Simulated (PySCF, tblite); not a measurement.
**BGeH₇OSi₂, a cluster model of a defect: infrared bands, NMR shifts, core binding energies, electronic excitations and K edges**

Aim: the infrared bands, NMR shifts, core binding energies, electronic excitations and K edges of `[SiH3]B[Si][O][GeH3]`. It is drawn as: twofold Si.

Programs: tblite 0.8.0 and PySCF 2.14.0. All values are calculated, for the isolated system unless a continuum is named. Atoms count from 0, parts from 1.

### Step 1. Starting point

12 atoms, charge 0, multiplicity 1; geometry: distance geometry start.

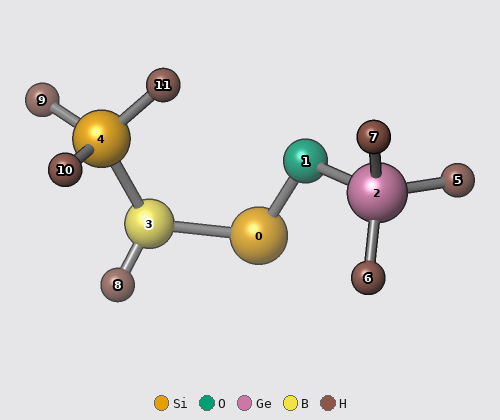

The starting geometry (silicon amber, oxygen teal, germanium pink, boron yellow, hydrogen brown), atoms numbered.

### Step 2. Relaxing the cluster with GFN2-xTB

What the job is given:

```
{"job": {"kind": "relax", "xc": "GFN2-xTB", "basis": "xTB"}, "charge": 0, "multiplicity": 1}
Si     0.471944    -1.458000    -0.712836
O      1.067370     0.132555    -0.960353
Ge     2.555793     0.481663    -0.027478
B     -1.361217    -1.343559    -0.136164
Si    -2.364524     0.303157     0.054074
H      3.753679     0.436274    -1.018825
H      2.801745    -0.501986     1.137181
H      2.447037     1.944596     0.454893
H     -1.631241    -2.195434     0.667317
H     -3.613803     0.305434    -0.676032
H     -2.675674     0.475279     1.469921
H     -1.477621     1.454436    -0.308657
```

Level: GFN2-xTB geometry optimisation, gas phase.

Command:

```
$ OMP_NUM_THREADS=1 python cluster_run.py task.json out
```

One launch serves the whole session: the jobs run in the order shown.

Log:

```text
step      E/eV     max force
  0    -386.45467    1.605
  1    -386.56251    1.137
  2    -386.70538    1.254
  3    -386.78742    1.283
  4    -386.85992    0.927
  5    -386.90968    0.750
  6    -386.95063    0.661
  7    -386.98357    0.753
  8    -387.02078    0.903
  9    -387.06194    0.643
 10    -387.09396    0.566
 11    -387.12953    0.628
 12    -387.17439    0.727
 13    -387.21913    0.727
 14    -387.25468    0.539
 15    -387.27666    0.463
 16    -387.29734    0.340
 17    -387.31635    0.418
 18    -387.33189    0.548
 19    -387.34838    0.497
 20    -387.37046    0.335
 21    -387.39283    0.284
 22    -387.39913    0.187
 23    -387.40525    0.200
 24    -387.40955    0.191
 25    -387.41708    0.250
 26    -387.42415    0.247
 27    -387.43200    0.252
 28    -387.43801    0.259
 29    -387.44173    0.164
 30    -387.44401    0.201
 31    -387.44648    0.157
 32    -387.44991    0.176
 33    -387.45423    0.158
 34    -387.45655    0.165
 35    -387.45904    0.124
 36    -387.46160    0.152
 37    -387.46555    0.233
 38    -387.47046    0.276
 39    -387.47456    0.192
 40    -387.47653    0.101
 41    -387.47759    0.106
 42    -387.47880    0.155
 43    -387.48047    0.171
 44    -387.48218    0.168
 45    -387.48323    0.073
 46    -387.48367    0.048
 47    -387.48392    0.053
 48    -387.48442    0.081
 49    -387.48508    0.084
 50    -387.48561    0.049
 51    -387.48579    0.021
 52    -387.48584    0.019
 53    -387.48587    0.017
 54    -387.48595    0.022
 55    -387.48606    0.029
 56    -387.48620    0.026
 57    -387.48629    0.017
 58    -387.48632    0.015
 59    -387.48634    0.014
 60    -387.48638    0.019
 61    -387.48645    0.033
 62    -387.48659    0.045
 63    -387.48676    0.045
 64    -387.48691    0.031
 65    -387.48701    0.026
 66    -387.48712    0.033
 67    -387.48732    0.057
 68    -387.48771    0.085
 69    -387.48830    0.095
 70    -387.48888    0.071
 71    -387.48919    0.039
 72    -387.48932    0.028
 73    -387.48942    0.042
 74    -387.48960    0.054
 75    -387.48979    0.050
 76    -387.48993    0.030
 77    -387.48999    0.018
 78    -387.49002    0.019
 79    -387.49005    0.019
 80    -387.49010    0.022
 81    -387.49016    0.025
 82    -387.49023    0.024
 83    -387.49028    0.020
 84    -387.49032    0.019
 85    -387.49037    0.020
 86    -387.49044    0.029
 87    -387.49053    0.036
 88    -387.49065    0.041
 89    -387.49082    0.051
 90    -387.49102    0.054
 91    -387.49119    0.039
 92    -387.49133    0.029
 93    -387.49143    0.038
 94    -387.49152    0.046
 95    -387.49164    0.041
 96    -387.49182    0.037
 97    -387.49205    0.035
 98    -387.49233    0.054
 99    -387.49266    0.081
100    -387.49301    0.081
101    -387.49329    0.055
102    -387.49341    0.038
103    -387.49349    0.025
104    -387.49354    0.023
105    -387.49365    0.024
106    -387.49369    0.026
107    -387.49374    0.021
108    -387.49376    0.013
109    -387.49377    0.007
```

Step by step:

```csv
step,energy from step 0 (eV),largest force (eV/Å)
0,0.0000,1.6049
4,-0.4052,0.9269
8,-0.5661,0.9022
12,-0.7197,0.7270
16,-0.8427,0.3394
20,-0.9158,0.3353
24,-0.9549,0.1913
28,-0.9833,0.2593
32,-0.9952,0.1763
36,-1.0069,0.1522
40,-1.0219,0.1014
44,-1.0275,0.1682
48,-1.0297,0.0807
52,-1.0312,0.0193
56,-1.0315,0.0264
60,-1.0317,0.0194
64,-1.0322,0.0308
68,-1.0330,0.0847
72,-1.0346,0.0282
76,-1.0353,0.0298
80,-1.0354,0.0216
84,-1.0356,0.0191
88,-1.0360,0.0403
92,-1.0367,0.0295
96,-1.0371,0.0364
100,-1.0383,0.0817
104,-1.0389,0.0229
108,-1.0391,0.0127
109,-1.0391,0.0070
```

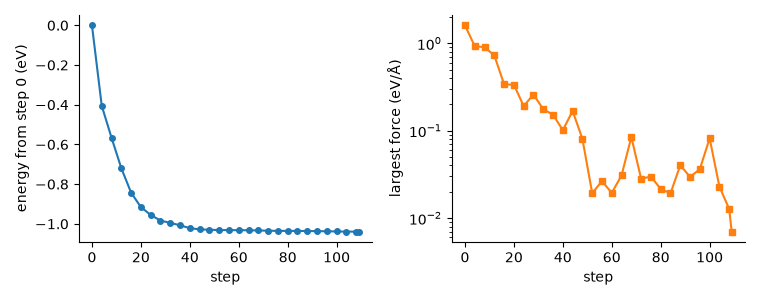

Energy and largest force along the relaxation.

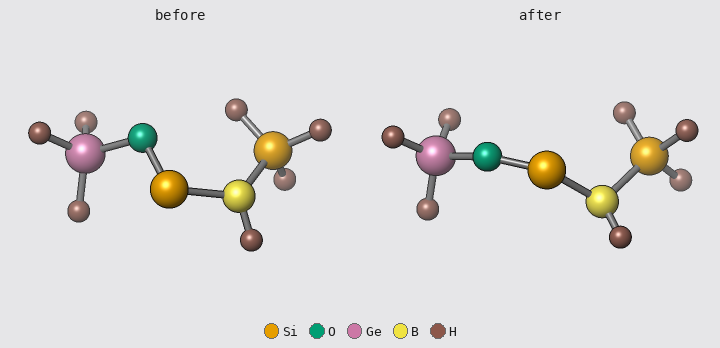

The geometry before (left) and after (right).

Close pairs (by a distance rule), those that changed most:

```csv
bond,before (Å),after (Å),change (Å)
Si0–O1,1.716,1.625,-0.091
Si0–B3,1.925,1.856,-0.069
Ge2–H5,1.556,1.497,-0.058
O1–Ge2,1.791,1.738,-0.053
Ge2–H7,1.544,1.499,-0.045
Ge2–H6,1.544,1.502,-0.042
Si4–H9,1.447,1.480,+0.033
B3–Si4,1.938,1.961,+0.023
```

### Step 3. Harmonic vibrations: GFN2-xTB

What the job is given:

```
{"job": {"kind": "ir", "xc": "GFN2-xTB", "basis": "xTB"}, "charge": 0, "multiplicity": 1}
Si     0.148782    -0.944184    -0.894728
O      1.674032    -0.382943    -0.894992
Ge     2.982108     0.419554    -0.079898
B     -1.286664    -1.160502     0.261839
Si    -2.618513     0.278687     0.235899
H      4.107804     0.321932    -1.062267
H      3.252427    -0.322560     1.197668
H      2.532880     1.828831     0.164518
H     -1.691559    -2.254839     0.442665
H     -3.606055     0.170333    -0.861432
H     -3.444928     0.412191     1.451330
H     -2.050315     1.633501     0.039399
```

Level: GFN2-xTB harmonic vibrations, gas phase.

Log:

```text
mode    cm-1     km/mol
  1      20.6      0.72
  2      24.8      1.44
  3      66.8      2.40
  4      92.5      1.29
  5     100.4      3.05
  6     174.9      7.60
  7     187.9     19.33
  8     380.3     20.91
  9     448.8     53.25
 10     474.1     85.57
 11     565.1    102.55
 12     582.4     91.36
 13     620.5      7.20
 14     651.5     69.19
 15     742.2    746.74
 16     795.3    140.98
 17     797.6    142.85
 18     814.3     14.70
 19     826.2    470.12
 20     837.5    236.28
 21     854.3    261.44
 22     935.4    141.50
 23    1035.1    262.61
 24    1927.2    103.26
 25    2013.1    425.41
 26    2036.2    404.74
 27    2088.0    522.36
 28    2108.2    354.52
 29    2154.1    408.42
 30    2544.2    136.17
```

Hardware: 1 thread of Intel Xeon at 2.70GHz, shared host.

The strongest bands and the atoms that carry them:

```csv
cm⁻¹,km/mol,atoms
742,746.7,"H5 27 %, H7 26 %, H6 25 %"
826,470.1,"H10 43 %, H9 40 %"
2013,425.4,"H7 46 %, H6 45 %"
2036,404.7,"H5 71 %, H7 24 %"
2088,522.4,"H11 83 %, H9 13 %"
2154,408.4,H10 93 %
```

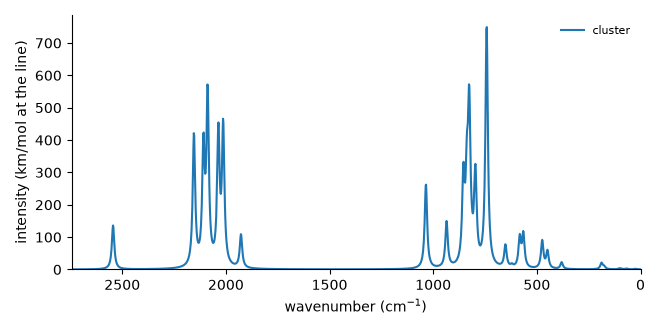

Infrared spectrum, unscaled, lines 14 cm⁻¹ wide.

### Step 4. Nuclear shieldings: PBE0/pcSseg-1

The job, as its differences from that of step 3:

```diff
@@ -1,2 +1,2 @@
-{"job": {"kind": "ir", "xc": "GFN2-xTB", "basis": "xTB"}, "charge": 0, "multiplicity": 1}
+{"job": {"kind": "nmr", "xc": "PBE0", "basis": "pcSseg-1"}, "charge": 0, "multiplicity": 1}
 Si     0.148782    -0.944184    -0.894728
```

Method: GIAO PBE0/pcSseg-1 NMR shielding, non-relativistic, gas phase.

Log:

```text
coarse grid: 47904 points
cycle   1  E = -2759.1512515171  dE = -2.810e-01  |g| = 1.150e+00  |ddm| = 3.340e+00
cycle   2  E = -2758.8789918869  dE =  2.723e-01  |g| = 1.590e+00  |ddm| = 2.071e+00
cycle   3  E = -2759.3126318846  dE = -4.336e-01  |g| = 2.881e-01  |ddm| = 1.472e+00
cycle   4  E = -2759.3254536717  dE = -1.282e-02  |g| = 9.691e-02  |ddm| = 2.882e-01
cycle   5  E = -2759.3268217962  dE = -1.368e-03  |g| = 4.688e-02  |ddm| = 1.629e-01
cycle   6  E = -2759.3276645430  dE = -8.427e-04  |g| = 5.490e-03  |ddm| = 7.266e-02
cycle   7  E = -2759.3276733456  dE = -8.803e-06  |g| = 1.852e-03  |ddm| = 1.313e-02
final grid: 96912 points
cycle   8  E = -2759.3276879399  dE =  1.245e-06  |g| = 2.612e-03  |ddm| = 7.145e-03
cycle   9  E = -2759.3276801950  dE =  7.745e-06  |g| = 5.128e-03  |ddm| = 1.154e-02
cycle  10  E = -2759.3276908371  dE = -1.064e-05  |g| = 6.035e-04  |ddm| = 7.460e-03
cycle  11  E = -2759.3276909052  dE = -6.809e-08  |g| = 1.308e-04  |ddm| = 5.006e-04
cycle  12  E = -2759.3276909101  dE = -4.899e-09  |g| = 5.557e-05  |ddm| = 2.800e-04
cycle  13  E = -2759.3276909121  dE = -2.010e-09  |g| = 1.685e-05  |ddm| = 2.414e-04
cycle  14  E = -2759.3276909122  dE = -8.504e-11  |g| = 2.658e-06  |ddm| = 5.250e-05
converged SCF energy = -2759.3276909122

GIAO shielding tensors (ppm)
atom      isotropic    diamagn.    paramagn.     s11        s22        s33       span
  0 Si     -89.496     881.345    -970.841   -634.888    141.644    224.756    859.643
  1 O      160.167     403.069    -242.902    -16.714    121.967    375.248    391.962
  2 Ge    1393.206    2755.932   -1362.727   1265.869   1309.809   1603.939    338.071
  3 B       85.874     206.607    -120.733     31.931     69.685    156.005    124.074
  4 Si     463.517     880.187    -416.671    433.166    463.431    493.953     60.787
  5 H       26.143      27.505      -1.362     19.567     21.917     36.945     17.378
  6 H       26.255      28.417      -2.162     20.101     22.188     36.477     16.376
  7 H       26.298      28.935      -2.636     19.443     22.689     36.763     17.320
  8 H       25.812      31.057      -5.245     22.110     27.097     28.230      6.120
  9 H       27.134      28.250      -1.116     23.981     24.995     32.426      8.445
 10 H       27.818      28.800      -0.981     25.271     25.480     32.704      7.433
 11 H       27.904      29.645      -1.742     24.446     26.269     32.996      8.550
```

It took 42 s on 1 thread of Intel Xeon at 2.70GHz, shared host; peak memory 0.82 GiB.

Shifts follow as δ = σ(reference) − σ, with reference shieldings (ppm) from runs at the same level and on the same kind of geometry: $^{1}$H TMS 31.72, $^{29}$Si TMS 349.2, $^{17}$O H2O 336.1, $^{11}$B BF3·OEt2 100.1, $^{73}$Ge GeMe4 1331. The references are single molecules in the gas phase, so shifts against H2O, NH3, PH3, H3PO4 or CFCl3 are not on the usual liquid scales and can be off by tens of ppm.

```csv
atoms,environment,σ (ppm),δ (ppm)
H8,hydrogen on a boron bonded to 2 Si,25.81,5.90
H5,hydrogen on a germanium bonded to O,26.14,5.57
H6,hydrogen on a germanium bonded to O,26.26,5.46
H7,hydrogen on a germanium bonded to O,26.30,5.42
H9,hydrogen on a silicon bonded to B,27.13,4.58
H10,hydrogen on a silicon bonded to B,27.82,3.90
H11,hydrogen on a silicon bonded to B,27.90,3.81
Si0,"silicon bonded to B, O",-89.5,438.7
Si4,"silicon bonded to B, 3 H",463.5,-114.4
O1,"oxygen bonded to Ge, Si",160.2,175.9
Ge2,"germanium bonded to O, 3 H",1393,-62
B3,"boron bonded to 2 Si, H",85.9,14.2
```

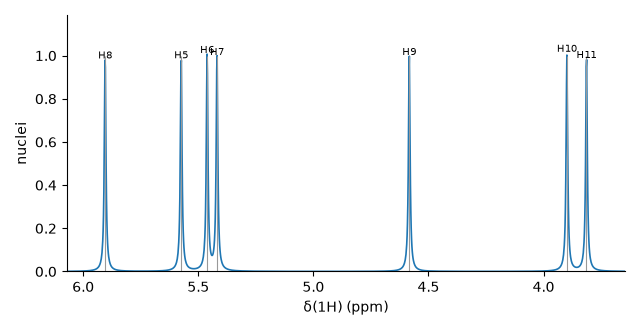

$^{1}$H lines at the computed shifts, without couplings. Lines are broadened to a width of 0.01 ppm (Lorentzian).

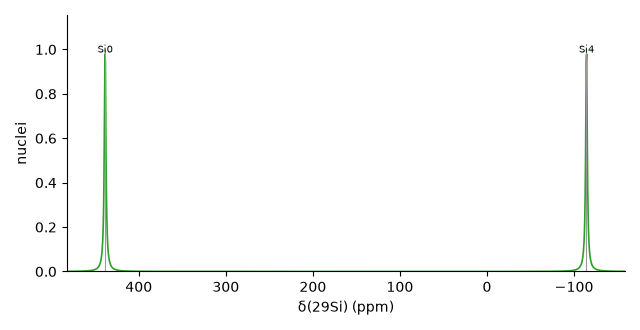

$^{29}$Si lines at the computed shifts, without couplings. Lines are broadened to a width of 2 ppm (Lorentzian).

Charges from the same density, by scheme (e):

```csv
atoms,Mulliken,IAO,Hirshfeld,ESP fit
Si0,0.66,0.78,0.29,-0.01
O1,-0.80,-0.78,-0.30,-0.12
Ge2,0.58,0.76,0.42,0.51
B3,-0.62,-0.69,-0.15,-0.13
Si4,0.32,0.47,0.21,0.06
```

IAO charges:

```csv
atom,value (e)
Si0,0.78
O1,-0.78
Ge2,0.76
B3,-0.69
Si4,0.47
H5,-0.09
H6,-0.10
H7,-0.09
H8,0.08
H9,-0.11
H10,-0.10
H11,-0.13
```

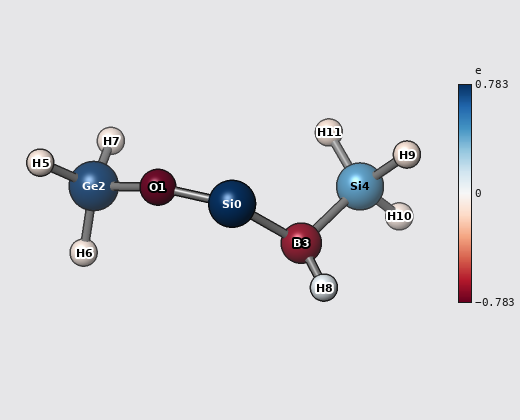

IAO charges, as colours on the atoms.

Mayer bond orders: Si0–O1 1.10, O1–Ge2 0.66, Si0–B3 1.45, B3–Si4 0.93.

The fields below are evaluated on a grid from the run's orbitals.

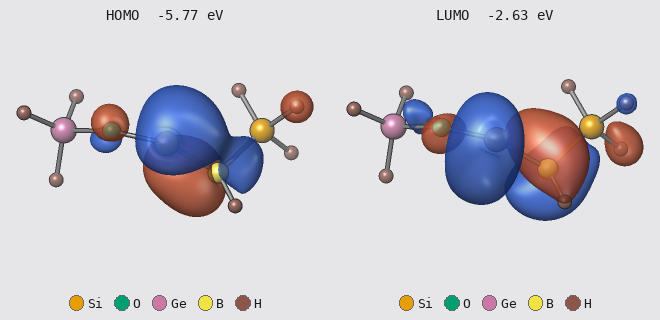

Frontier orbitals at PBE0/pcSseg-1; each surface holds 70 % of the orbital's density, blue and red mark the sign.

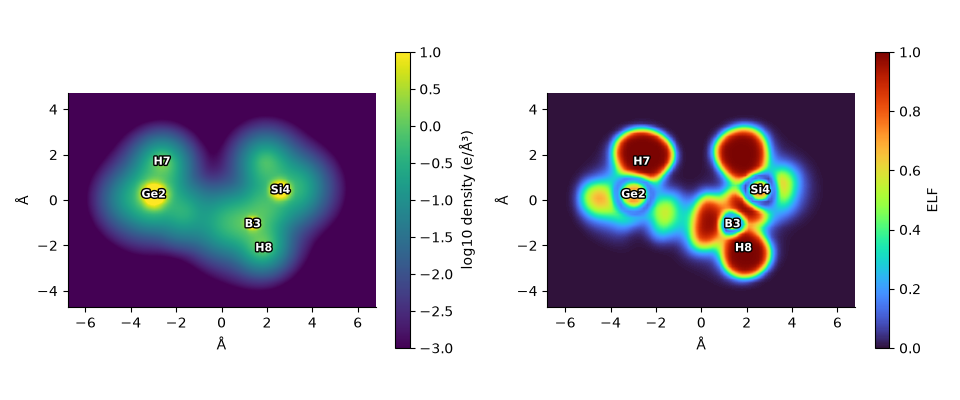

Density (left) and ELF (right) in a plane through or near 5 of the atoms.

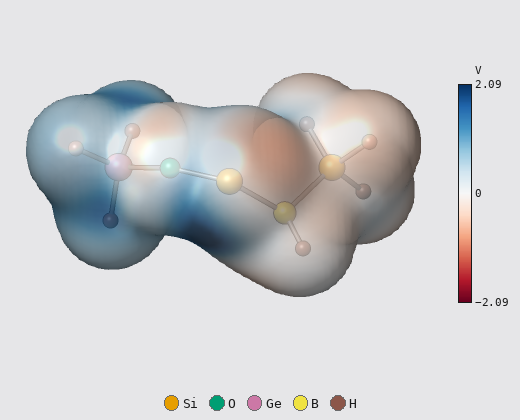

The potential that a unit positive charge feels on the 0.002 e/bohr³ surface, from -0.74 to 2.09 V.

(Part 1 of 3 ends here.)
